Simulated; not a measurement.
# Current across vacuum gaps: Rh(111) / 4.75 Å vacuum / Rh(111) and others

Wanted: the decay constant and apparent barrier from a series of gaps about Rh(111) / 4.75 Å vacuum / Rh(111).

Calculated with an electronic-structure code; plane-wave DFT, LDA, PAW files; density and current solved under bias between two reservoirs (Landauer), atoms on ideal sites; PAW set soft_1.

## (1) The structure

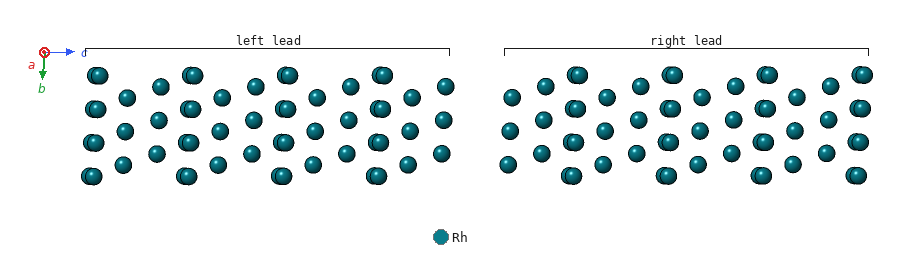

The cell as given, from the side, with the c axis across the page (rhodium blue). 1×3×1 cells are drawn. Some periodic images of atoms are drawn too.

The cell holds 24 atoms: 24 Rh. Cell: a = 2.689 Å, b = 2.689 Å, c = 67.056 Å, α = 90.0°, β = 90.0°, γ = 120.0°. It derives from Rh. Regions: left lead, 12 atoms (12 Rh); right lead, 12 atoms (12 Rh). Vacuum lies along c.

## (2) The sweep at 4.75 Å

The density is solved on a 8×8 mesh with one point along the slab's normal, since vacuum closes the cell; the transmission takes a finer 18×18 mesh, because tunnelling weighs small parts of the zone. The current is taken at 300 K, and the energy step of 0.036 eV resolves that Fermi function; the density is filled with the wider smearing of 0.1 eV, which the coarser mesh needs. The outer part of each lead acts as a reservoir.

input.yaml

```yaml
crystal:
  lattice:
    - [2.6891977995, 0.0, 0.0]
    - [-1.3445988998, 2.3289136102, 0.0]
    - [0.0, 0.0, 67.0558577926]
  atoms:
    - { symbol: Rh, position: [0.0, 0.0, 0.1043905817] }
    - { symbol: Rh, position: [0.3333333333, 0.6666666667, 0.1371352349] }
    - { symbol: Rh, position: [0.6666666667, 0.3333333333, 0.1698798881] }
    - { symbol: Rh, position: [0.0, 0.0, 0.2026245413] }
    - { symbol: Rh, position: [0.3333333333, 0.6666666667, 0.2353691945] }
    - { symbol: Rh, position: [0.6666666667, 0.3333333333, 0.2681138477] }
    - { symbol: Rh, position: [0.0, 0.0, 0.3008585009] }
    - { symbol: Rh, position: [0.3333333333, 0.6666666667, 0.3336031541] }
    - { symbol: Rh, position: [0.6666666667, 0.3333333333, 0.3663478073] }
    - { symbol: Rh, position: [0.0, 0.0, 0.3990924605] }
    - { symbol: Rh, position: [0.3333333333, 0.6666666667, 0.4318371137] }
    - { symbol: Rh, position: [0.6666666667, 0.3333333333, 0.4645817669] }
    - { symbol: Rh, position: [0.3333333333, 0.6666666667, 0.5354182331] }
    - { symbol: Rh, position: [0.6666666667, 0.3333333333, 0.5681628863] }
    - { symbol: Rh, position: [0.0, 0.0, 0.6009075395] }
    - { symbol: Rh, position: [0.3333333333, 0.6666666667, 0.6336521927] }
    - { symbol: Rh, position: [0.6666666667, 0.3333333333, 0.6663968459] }
    - { symbol: Rh, position: [0.0, 0.0, 0.6991414991] }
    - { symbol: Rh, position: [0.3333333333, 0.6666666667, 0.7318861523] }
    - { symbol: Rh, position: [0.6666666667, 0.3333333333, 0.7646308055] }
    - { symbol: Rh, position: [0.0, 0.0, 0.7973754587] }
    - { symbol: Rh, position: [0.3333333333, 0.6666666667, 0.8301201119] }
    - { symbol: Rh, position: [0.6666666667, 0.3333333333, 0.8628647651] }
    - { symbol: Rh, position: [0.0, 0.0, 0.8956094183] }
kpoints:
  mp_grid: { grid: [8, 8, 1] }
hamiltonian:
  xc: lda
  pseudopotentials: { kind: paw, paw: { folder: soft_1 }, xc_functional: pbe }
scf:
  occupations: { method: fermi_dirac, width: 0.1 }
  max_iter: 80
output:
  current_voltage:
    leads: [[5, 6], [17, 18]]
    bias: [0.6]
    kmesh: [18, 18]
    de: 0.036
    electrode_ends: [11, 12]
  write_potential: true
  write_density: true
  volumetric_format: npy
  elf: true
```

Started as:

```console
$ dft run input.yaml --threads 8 --pin off --max-ram 15360MiB --backend cpu --events-out ev --progress --plain --runs-dir out
```

Numbers of over 12 decimals in the logs are rounded to 6 here.

Output:

```text
Engine: dft, aarch64-unknown-linux-gnu
Pseudopotentials: kind: paw
Pseudopotential: Rh, paw, valence charge 17, recommended cutoff 420 eV (normal), soft_1/Rh.paw
Functional definition: SPW92
  exchange = slater_x
  correlation = pw_c
Crystal: 24 atoms, lattice volume = 419.965 Å³
Basis set: ecut = 420 eV, 8367 PW (Γ)
Bands: 245, of which v1, the nominal top of the filled ones, is band 204 counted from 1 (203 counted from 0)
Symmetry: 12 space group operations
Space group: P-3m1 (ITA 164), of the structure as read, at distance tolerance 7.5e-5 Å
k-points: 10 of 64
Non-local potential: Rh, projectors of the file, l = 0: 3, l = 1: 2, l = 2: 2, l = 3: 1
PAW form: soft (Blöchl's): semilocal exchange-correlation on the pseudo side does not see the compensation charge
PAW frozen core: Rh, regenerated for the run's functional, and the local potential with it (the file was generated under x = pbe(κ = 0.804, μ = 0.219515), c = pbe(β = 0.066725))
PAW one-centre angular grid: Rh, 590 points (default); XC on 64 Gauss nodes
Initial density: superposition of atomic densities (neutral atoms: chi_scale 0, normalization atom)
Initial wavefunctions: pseudopotential atomic-orbital guess
Functional: x = slater, c = lda
SCF iter   1: F=—  HF=-150698.836032 eV  |F-HF|=—  |Δ(HF+E_count)|=         —  Δρ=1.07e-1  dr2=5.36e1  ethr=3.10e-3  ⟨swp⟩=6.1  Hψ=8395  notcnv=0  defer=40
preconditioner: auto → LDOS  [metal: Δε(μ)=0.016 eV  Ē_g=6.138 eV  σ=0.100 eV  W_gap=0.04  n_scr=98 (ndim 8)  ℏωp=26.6 eV  f_vac=0.191  D(μ)=36.24/eV (n_scr^D=450)  β→1.0]
SCF iter   2: F=—  HF=-150704.525891 eV  |F-HF|=—  |Δ(HF+E_count)|=    5.69e0  Δρ=1.29e-1  dr2=6.74e1  ethr=3.10e-3  ⟨swp⟩=3.1  Hψ=6534  notcnv=0  defer=77
SCF iter   3: F=—  HF=-150684.599090 eV  |F-HF|=—  |Δ(HF+E_count)|=    1.99e1  Δρ=1.90e-2  dr2=1.32e0  ethr=3.10e-3  ⟨swp⟩=2.4  Hψ=5196  notcnv=0  defer=117
SCF iter   4: F=—  HF=-150684.204805 eV  |F-HF|=—  |Δ(HF+E_count)|=   3.94e-1  Δρ=3.05e-3  dr2=1.65e-1  ethr=3.23e-4  ⟨swp⟩=3.6  Hψ=5886  notcnv=0  defer=109
SCF iter   5: F=—  HF=-150684.181363 eV  |F-HF|=—  |Δ(HF+E_count)|=   2.34e-2  Δρ=1.06e-3  dr2=8.17e-3  ethr=4.04e-5  ⟨swp⟩=2.2  Hψ=3542  notcnv=0  defer=109
SCF iter   6: F=—  HF=-150684.180352 eV  |F-HF|=—  |Δ(HF+E_count)|=   1.01e-3  Δρ=3.63e-4  dr2=3.06e-3  ethr=2.00e-6  ⟨swp⟩=3.0  Hψ=4322  notcnv=0  defer=109
SCF iter   7: F=—  HF=-150684.180445 eV  |F-HF|=—  |Δ(HF+E_count)|=   9.22e-5  Δρ=1.82e-4  dr2=3.08e-4  ethr=7.49e-7  ⟨swp⟩=2.5  Hψ=3451  notcnv=0  defer=109
SCF iter   8: F=—  HF=-150684.180402 eV  |F-HF|=—  |Δ(HF+E_count)|=   4.29e-5  Δρ=5.13e-5  dr2=4.24e-5  ethr=7.56e-8  ⟨swp⟩=2.4  Hψ=3505  notcnv=0  defer=109
SCF iter   9: F=—  HF=-150684.180833 eV  |F-HF|=—  |Δ(HF+E_count)|=   4.31e-4  Δρ=2.03e-5  dr2=5.64e-6  ethr=1.04e-8  ⟨swp⟩=2.0  Hψ=3616  notcnv=0  defer=109
SCF iter  10: F=—  HF=-150684.180833 eV  |F-HF|=—  |Δ(HF+E_count)|=   2.62e-7  Δρ=8.65e-6  dr2=4.68e-7  ethr=1.38e-9  ⟨swp⟩=2.3  Hψ=4057  notcnv=0  defer=109
SCF iter  11: F=—  HF=-150684.180833 eV  |F-HF|=—  |Δ(HF+E_count)|=   5.16e-8  Δρ=3.09e-6  dr2=2.17e-7  ethr=2.45e-11  ⟨swp⟩=12.4  Hψ=8241  notcnv=0
SCF iter  12: F=-150684.180833 eV  HF=-150684.180833 eV  |F-HF|=3.00e-8  |Δ(HF+E_count)|=   3.61e-9  Δρ=1.16e-6  dr2=3.32e-8  ethr=2.45e-11  ⟨swp⟩=2.0  Hψ=5619  notcnv=0
SCF 1 converged in 12 iterations: F = -150684.180833 eV  dr2 = 3.32e-8
  greatest PAW one-centre occupation: 0.998 electrons in one spin orbital (limit 2), on the Rh atom at site 21 (counted from 0), in its partial waves of l = 0
bias +0 V, iteration  1: dr2 4.46e-2 eV, mean Fermi level 16.1838 eV
bias +0 V, iteration  2: dr2 2.48e-3 eV, mean Fermi level 16.1845 eV
bias +0 V, iteration  3: dr2 6.48e-4 eV, mean Fermi level 16.1830 eV
bias +0 V, iteration  4: dr2 2.83e-5 eV, mean Fermi level 16.1849 eV
bias +0 V, iteration  5: dr2 4.86e-6 eV, mean Fermi level 16.1859 eV
bias +0 V, iteration  6: dr2 5.53e-7 eV, mean Fermi level 16.1860 eV
bias +0 V, iteration  7: dr2 7.16e-8 eV, mean Fermi level 16.1861 eV
bias +0.6 V, iteration  1: dr2 3.21e3 eV, mean Fermi level 16.1689 eV
bias +0.6 V, iteration  2: dr2 6.83e2 eV, mean Fermi level 16.1964 eV
bias +0.6 V, iteration  3: dr2 2.14e1 eV, mean Fermi level 16.1788 eV
bias +0.6 V, iteration  4: dr2 1.26e-1 eV, mean Fermi level 16.1836 eV
bias +0.6 V, iteration  5: dr2 5.57e-3 eV, mean Fermi level 16.1855 eV
bias +0.6 V, iteration  6: dr2 3.65e-4 eV, mean Fermi level 16.1856 eV
bias +0.6 V, iteration  7: dr2 2.42e-4 eV, mean Fermi level 16.1856 eV
bias +0.6 V, iteration  8: dr2 1.25e-5 eV, mean Fermi level 16.1856 eV
bias +0.6 V, iteration  9: dr2 3.39e-6 eV, mean Fermi level 16.1856 eV
bias +0.6 V, iteration 10: dr2 2.94e-6 eV, mean Fermi level 16.1856 eV
bias +0.6 V, iteration 11: dr2 1.03e-7 eV, mean Fermi level 16.1856 eV
bias +0.6 V, iteration 12: dr2 9.66e-9 eV, mean Fermi level 16.1856 eV
transmission: 148 of 1480 steps passed
transmission: 296 of 1480 steps passed
[...]
transmission: 1554 of 1554 steps passed
WARN: The output density's exchange-correlation potential varies sharply where the density is thin. Do not read a vacuum level from v_tot or v_xc, or from such a field of the output density. On a cell that repeats whose density bears no net charge and no dipole along the vacuum's axis use v_es (v_loc + v_h of the components); under efield.dipole_correction with no amplitude use v_es + v_field, which holds any externa [...]
SCF converged after 12 iterations
Free energy (F): -150684.180833 eV
Harris-Foulkes:  -150684.180833 eV  (|F-HF|=3.00e-8)
Internal energy: -150682.902193 eV  (E = F + TS)
E sigma→0 (E₀):  -150683.541513 eV
Entropy (-TS):   -1.278640 eV (-53.277 meV/atom)
Fermi energy:    16.182797 eV
--- Per-component energies (eV) ---
  E_band       = -4530.845800
  E_kinetic    = 12884.492747
  E_local      = -732577.016758  (includes V_loc(G=0)·N_el)
  E_nonlocal   = 7302.102364
  E_hartree    = 360463.549371
  E_xc         = -4808.734277
  E_vxc        = -6058.899917  (∫ρ·V_xc dr)
  E_paw        = -83524.288792  (= ΣΔE_a)
  E_vpaw       = -7008.610439  (= ΣTr[D̂ρ^β])
  E_aug_tail   = 0.000628  (compensation charges beyond the density's cutoff)
  E_ewald      = 289562.052958
  E_core_change = 14.939566  (= ΣΔE_core)
  E_smearing   = -1.278640  (= −TS)
  E_closure    = 0.000000  (closes the sum)
  Σ components = -150684.180833   (vs F -150684.180833, Δ=0.00e0)
--- Band table (eV; the first three rows and the last of 10) ---
  k-point 0: bands = [... 200 lower, 15.1708, 15.1708, 15.2403, 15.2403, 15.2404, 15.2404, 15.3664, 15.4109, ... 37 higher]
  k-point 1: bands = [... 200 lower, 15.0070, 15.0226, 15.0227, 15.1022, 15.1390, 15.2218, 15.2219, 15.2340, ... 37 higher]
  k-point 2: bands = [... 200 lower, 15.2026, 15.2027, 15.2265, 15.2776, 15.3395, 15.3397, 15.4705, 15.4709, ... 37 higher]
  k-point 9: bands = [... 200 lower, 16.3291, 16.3296, 16.3834, 16.3864, 16.5095, 16.5102, 16.5185, 16.5201, ... 37 higher]
--- Current–voltage curve ---
  leads      : [5, 6] from 7.00 to 31.15 and [17, 18] from 35.90 to 60.06 Å, reservoirs outside 22.37 and 44.69
  electrodes : end at 31.15 and 35.90 Å
  density    : 257 bands, filled at a thermal energy of 1.000e-1 eV; current at 300 K
  bias (V)   current (A)   every other point   every other energy   edges, levels   drop (V)   electrons moved   misfit (meV)   iterations
        +0      0.0000e0            0.0000e0             0.0000e0        0.0000e0     +0.000            0.00e0           26.2   7
      +0.6     5.0176e-6           5.0945e-6            5.0234e-6       9.6110e-9     +0.579           8.96e-3           26.9   12
  At 0 V the conductance is 9.5286e-6 S, 1.5214e14 S/m².
```

Wall time 2.3 min (8 threads of Arm Neoverse V2, shared host); peak memory 5.7 GiB.

This step gave:

* free energy: -150684.1808 eV
* energy at zero smearing: -150683.5415 eV
* Fermi energy: 16.18 eV
* conductance at 0 V: 1.52e14 S/m²
* conductance at 0 V per cell: 0.1230 G₀
* current at 0.6 V: 5.02e-6 A
* voltage drop at 0.6 V: 0.5790 V
* cell area: 6.263 Å²
* I/V at the lowest positive bias, per cell: 0.1079 G₀

Cell area 6.263 Å². Table of current through one cell, I by bias:

```csv
bias (V),"current through one cell, I (μA)"
0.000,0
0.600,5.02
```

Curves for up to five of the biases; the window between the two Fermi levels is ±V/2. Transmission per spin, zone mean against energy, zero at the mean Fermi level; read off at these points:

```csv
energy (eV),0 V,0.6 V
-0.576,-,0.115
-0.504,-,0.114
-0.432,-,0.135
-0.360,-,0.116
-0.288,0.115,0.108
-0.252,0.113,0.112
-0.180,0.111,0.108
-0.108,0.139,0.119
-0.036,0.112,0.109
0.000,0.121,0.107
0.036,0.130,0.109
0.072,0.137,0.111
0.108,0.121,0.108
0.180,0.138,0.111
0.252,0.110,0.0923
0.288,0.108,0.0973
0.360,-,0.101
0.432,-,0.0873
0.504,-,0.0877
0.576,-,0.0880
```

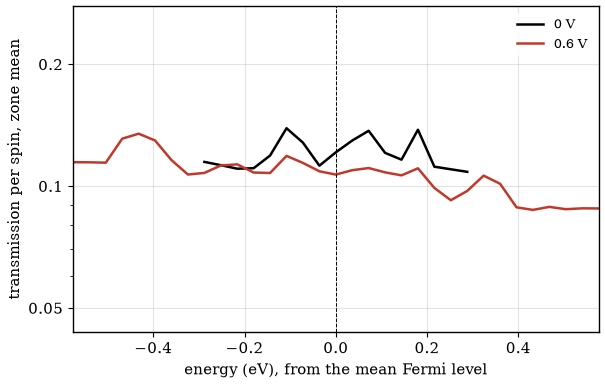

Transmission per spin, zone mean against energy.

The open channels of the leads at 0 V, zone mean by energy, zero at the Fermi level:

```csv
energy (eV),channels left,channels right
-0.288,1.74,1.74
-0.252,1.69,1.69
-0.216,1.67,1.67
-0.180,1.63,1.63
-0.144,1.61,1.61
-0.108,1.69,1.69
-0.072,1.65,1.65
-0.036,1.70,1.70
0.000,1.78,1.78
0.036,1.78,1.78
0.072,1.91,1.91
0.108,1.94,1.94
0.144,1.96,1.96
0.180,1.89,1.89
0.216,1.94,1.94
0.252,1.93,1.93
0.288,1.98,1.98
```

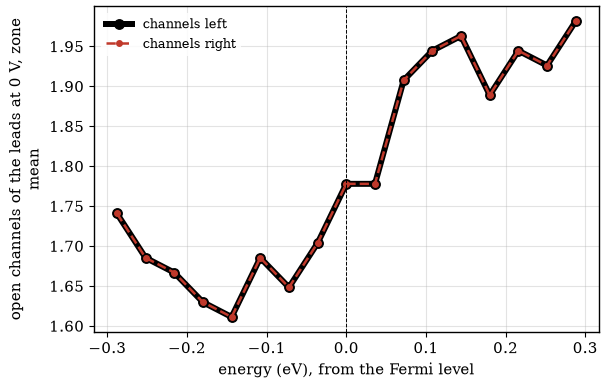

Open channels of the leads at 0 V, zone mean, plotted against energy.

Table of Hartree potential energy less that at 0 V, planar mean, 0.6 V by z:

```csv
z (Å),"Hartree potential energy less that at 0 V, planar mean, 0.6 V (eV)"
0,1.1e-4
5,0.272
10,0.298
15,0.294
20,0.294
25,0.290
30,0.285
35,-0.279
40,-0.292
45,-0.293
50,-0.292
55,-0.298
60,-0.300
65,-0.115
```

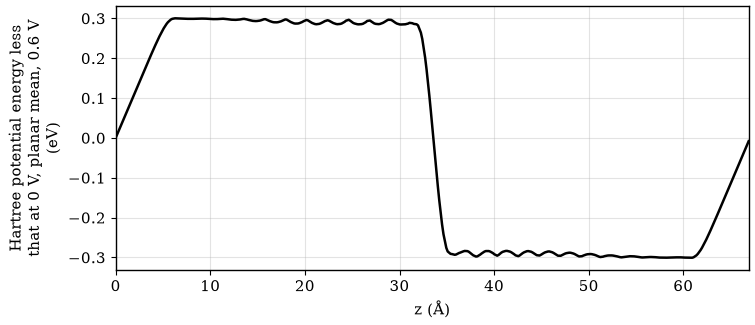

Hartree potential energy less that at 0 V, planar mean, 0.6 V, plotted against z.

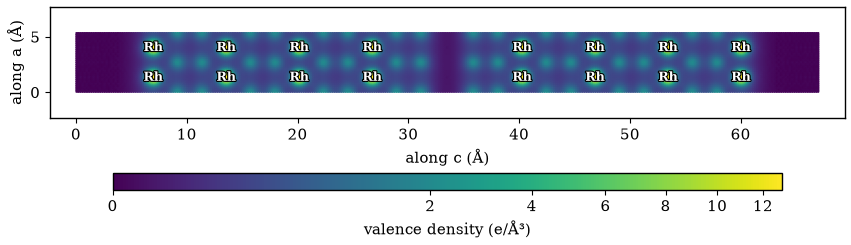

Valence density in the ca plane at fractional y = 0.000, with atoms of Rh within 0.2 Å of it. It is the smooth field of the valence electrons, not physical close to the nuclei. The map starts off the cell's origin, so that atoms lie inside it. The colour scale is stretched toward low values.

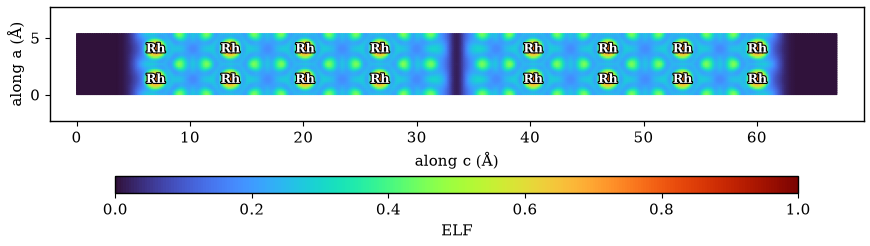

ELF in the ca plane at fractional y = 0.000, with atoms of Rh within 0.2 Å of it. It is the smooth field of the valence electrons, not physical close to the nuclei. The map starts off the cell's origin, so that atoms lie inside it.

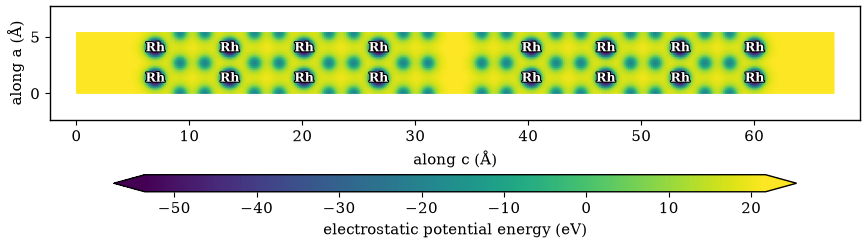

Electrostatic potential energy in the ca plane at fractional y = 0.000, with atoms of Rh within 0.2 Å of it. With pseudopotentials it is smooth inside the atoms' cores, unlike the true potential. The map starts off the cell's origin, so that atoms lie inside it.

I/V at 0.6 V is 0.1079 G0 per cell.

By hand: at 0.6 V the transmission averages 0.108 per spin between −V/2 and V/2, so I ≈ G0 T V = 7.748×10⁻⁵ S × 0.108 × 0.6 V = 5.0e-6 A, against 5.0e-6 A from the program's sum.

## (3) Gap of 6.5 Å, plane to plane

The gap changes to 6.5 Å.

The cell differs from the one that the last finished run ended in (c 67.056 → 68.806 Å).

input.yaml

```yaml
crystal:
  lattice:
    - [2.6891977995, 0.0, 0.0]
    - [-1.3445988998, 2.3289136102, 0.0]
    - [0.0, 0.0, 68.8058577926]
  atoms:
    - { symbol: Rh, position: [0.0, 0.0, 0.101735524] }
    - { symbol: Rh, position: [0.3333333333, 0.6666666667, 0.1336473536] }
    - { symbol: Rh, position: [0.6666666667, 0.3333333333, 0.1655591832] }
    - { symbol: Rh, position: [0.0, 0.0, 0.1974710128] }
    - { symbol: Rh, position: [0.3333333333, 0.6666666667, 0.2293828424] }
    - { symbol: Rh, position: [0.6666666667, 0.3333333333, 0.261294672] }
    - { symbol: Rh, position: [0.0, 0.0, 0.2932065016] }
    - { symbol: Rh, position: [0.3333333333, 0.6666666667, 0.3251183312] }
    - { symbol: Rh, position: [0.6666666667, 0.3333333333, 0.3570301608] }
    - { symbol: Rh, position: [0.0, 0.0, 0.3889419904] }
    - { symbol: Rh, position: [0.3333333333, 0.6666666667, 0.42085382] }
    - { symbol: Rh, position: [0.6666666667, 0.3333333333, 0.4527656495] }
    - { symbol: Rh, position: [0.3333333333, 0.6666666667, 0.5472343505] }
    - { symbol: Rh, position: [0.6666666667, 0.3333333333, 0.57914618] }
    - { symbol: Rh, position: [0.0, 0.0, 0.6110580096] }
    - { symbol: Rh, position: [0.3333333333, 0.6666666667, 0.6429698392] }
    - { symbol: Rh, position: [0.6666666667, 0.3333333333, 0.6748816688] }
    - { symbol: Rh, position: [0.0, 0.0, 0.7067934984] }
    - { symbol: Rh, position: [0.3333333333, 0.6666666667, 0.738705328] }
    - { symbol: Rh, position: [0.6666666667, 0.3333333333, 0.7706171576] }
    - { symbol: Rh, position: [0.0, 0.0, 0.8025289872] }
    - { symbol: Rh, position: [0.3333333333, 0.6666666667, 0.8344408168] }
    - { symbol: Rh, position: [0.6666666667, 0.3333333333, 0.8663526464] }
    - { symbol: Rh, position: [0.0, 0.0, 0.898264476] }
kpoints:
  mp_grid: { grid: [8, 8, 1] }
hamiltonian:
  xc: lda
  pseudopotentials: { kind: paw, paw: { folder: soft_1 }, xc_functional: pbe }
scf:
  occupations: { method: fermi_dirac, width: 0.1 }
  max_iter: 80
output:
  current_voltage:
    leads: [[5, 6], [17, 18]]
    bias: [0.6]
    kmesh: [18, 18]
    de: 0.036
    electrode_ends: [11, 12]
  write_potential: true
  write_density: true
  volumetric_format: npy
```

Output:

```text
[...]
Crystal: 24 atoms, lattice volume = 430.925 Å³
Basis set: ecut = 420 eV, 8563 PW (Γ)
Bands: 245, of which v1, the nominal top of the filled ones, is band 204 counted from 1 (203 counted from 0)
Symmetry: 12 space group operations
[...]
k-points: 10 of 64
[...]
k-point 9: bands = [... 200 lower, 15.7821, 15.7821, 15.8374, 15.8376, 15.9625, 15.9626, 15.9722, 15.9723, ... 37 higher]
--- Current–voltage curve ---
[...]
electrodes : end at 31.15 and 37.65 Å
  density    : 257 bands, filled at a thermal energy of 1.000e-1 eV; current at 300 K
[...]
+0.6     1.7485e-7           1.3329e-7            1.7435e-7      4.5006e-10     +0.598           6.07e-3           27.2   10
  At 0 V the conductance is 2.9866e-7 S, 4.7687e12 S/m².
[key lines of the parts left out:]
SCF converged after 12 iterations
Free energy (F): -150684.119703 eV
Fermi energy:    15.635563 eV
```

The job ended after 2.7 min (8 threads; peak memory 5.5 GiB; 16 min of CPU time).

This step gave:

```
free energy                               : -150684.1197 eV
energy at zero smearing                   : -150683.4806 eV
Fermi energy                              : 15.64 eV
conductance at 0 V                        : 4.77e12 S/m²
conductance at 0 V per cell               : 0.003855 G₀
current at 0.6 V                          : 1.75e-7 A
voltage drop at 0.6 V                     : 0.5985 V
I/V at the lowest positive bias, per cell : 0.003761 G₀
```

Cell area 6.263 Å². Table of current through one cell, I by bias:

```csv
bias (V),"current through one cell, I (nA)"
0.000,0
0.600,175
```

I/V at 0.6 V is 0.003761 G0 per cell, against 0.1079 at 4.75 Å.

(Part 1 of 2 ends here.)

[Logs are printed without paths, hosts, clocks, repeated set-up lines and the standing remarks that a program may print on its own settings, such as how far it seeks lower states.]

[Hosts, paths, dates, database ids (printed as entryN), source tags and the programs' standing remarks are cut or masked in the printed files.]
